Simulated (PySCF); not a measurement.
**C3H5F3O2Si (SMILES O=C(CC(F)(F)F)O[SiH3]): density, localisation and related maps**

The calculation's input:

```
{"job": {"kind": "nmr", "xc": "PBE0", "basis": "pcSseg-1"}, "charge": 0, "multiplicity": 1}
O      0.490875     1.713582    -1.058156
C      0.111400     0.828933    -0.344930
C     -1.309543     0.783473     0.222144
C     -1.765729    -0.625037     0.549704
F     -3.079105    -0.648673     0.839015
F     -1.591825    -1.474459    -0.469706
F     -1.142657    -1.148561     1.609815
O      0.852095    -0.177658     0.041340
Si     2.437845    -0.409764    -0.453333
H     -1.342385     1.377009     1.139235
H     -1.996772     1.222841    -0.503326
H      3.213572     0.747042    -0.023110
H      2.432812    -0.563112    -1.901937
H      2.688739    -1.626088     0.301210
```

Run with:

```sh
OMP_NUM_THREADS=1 python probes_run.py task.json out
```

Geometry: GFN2-xTB.

All numbers below come from PBE0/pcSseg-1, SCF density, gas phase, non-relativistic in PySCF.

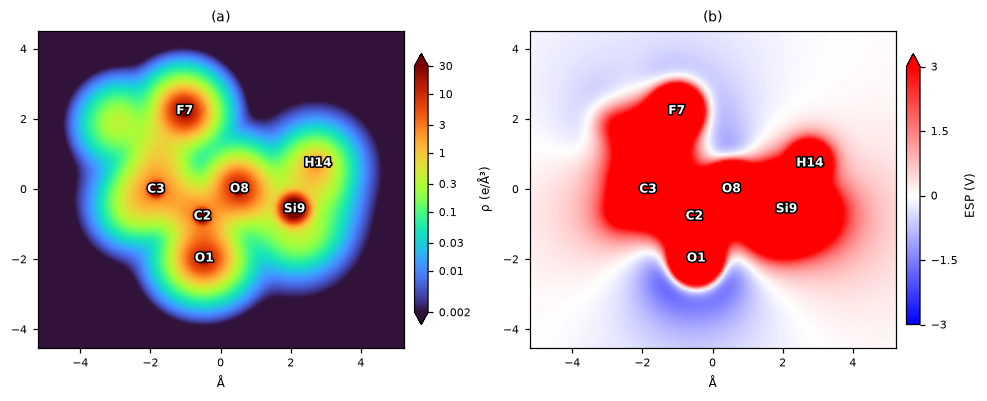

Figure 1. (a) electron density; (b) molecular electrostatic potential on the plane of atoms C2, O8 and Si9.

### What does the map show?

The plane passes through O, C, F, Si and H nuclei.
C–O (1.20 Å): ρ is about 3.4 e/Å³ halfway.
C–C (1.53 Å): ρ at the midpoint is about 1.7 e/Å³.
Si–O (1.68 Å): ρ at the midpoint is about 1 e/Å³.
C–O (1.31 Å): ρ at the midpoint is about 2.6 e/Å³.
Si–H (1.45 Å): ρ at the midpoint is about 0.85 e/Å³.
In this plane, outside the dense part of the molecule, the potential is most negative (−1.7 V) near O1.

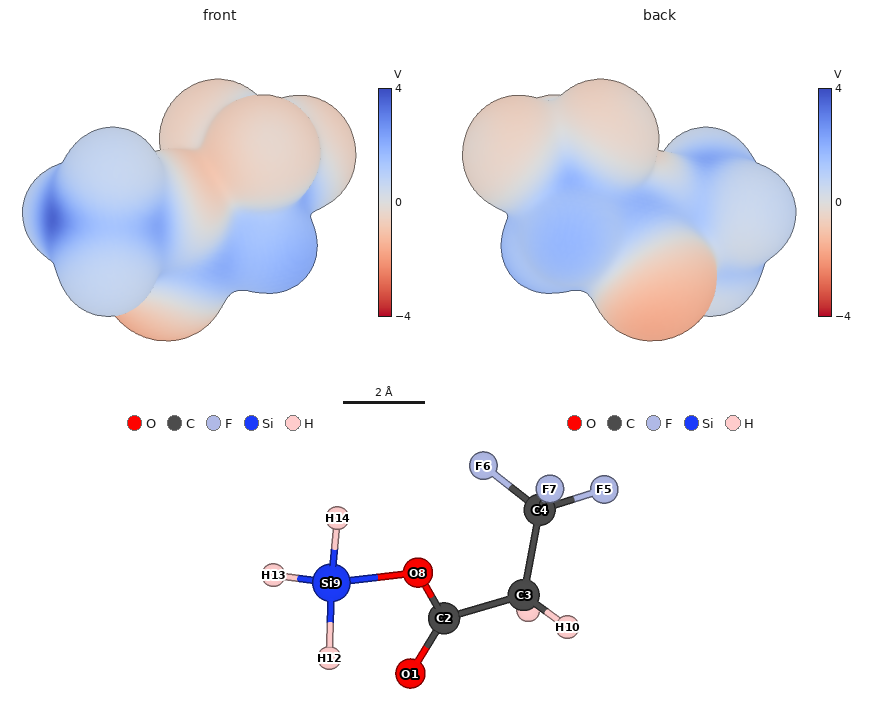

Figure 2. The electrostatic potential painted on the density surface at 0.004 e/bohr³, seen from the front and from behind; the colour scale runs from red (negative) to blue (positive). The bare structure is drawn below in the same view.

### Where is the surface potential most negative and most positive?

The most negative region (about −1.5 V) lies over O1, the most positive (about +3.1 V) over Si9. O1 is a likely acceptor of a hydrogen bond.

Cost: the PBE0/pcSseg-1 NMR shielding run behind this (14 atoms in its input) took 88 s of wall time on one thread of Intel Xeon at 2.5 GHz, with a peak memory of 0.82 GiB. The host was shared, so the time is rough.
